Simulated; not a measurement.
# STM images of Al(211)

Constant-current images of Al(211), simulated with PBE, 20 × 10 k-points in the plane, at a sample bias of −1.2 V and +1.2 V. Heights count from the topmost atom.

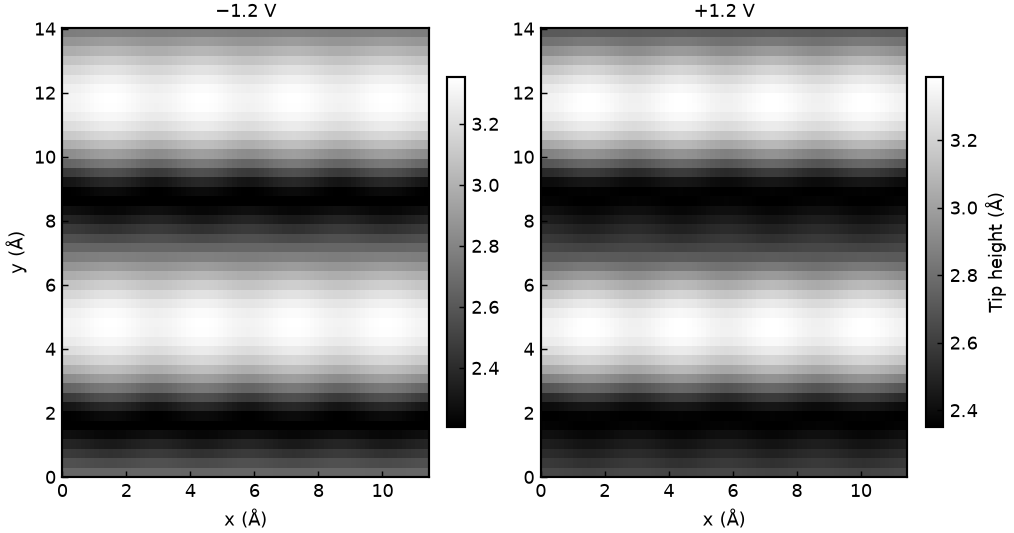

At −1.2 V, where electrons tunnel out of filled states of the sample, the tip stands highest along rows of Al atoms, the edges of this face's steps, and its height varies by 1.15 Å. At +1.2 V, where electrons tunnel into empty states of the sample, the tip stands highest along rows of Al atoms, the edges of this face's steps, and its height varies by 1.04 Å. Both polarities show the maximum at the same kind of site. The images rest on the density of states at the tip's centre (Tersoff–Hamann), without a real tip's shape or forces.

Run time: 35 s on 2 threads of AMD EPYC 9R45 (Zen 5), shared host (SCF and DOS, PBE, Al, 11 atoms, k-mesh 20×10×1, cutoff 420 eV).
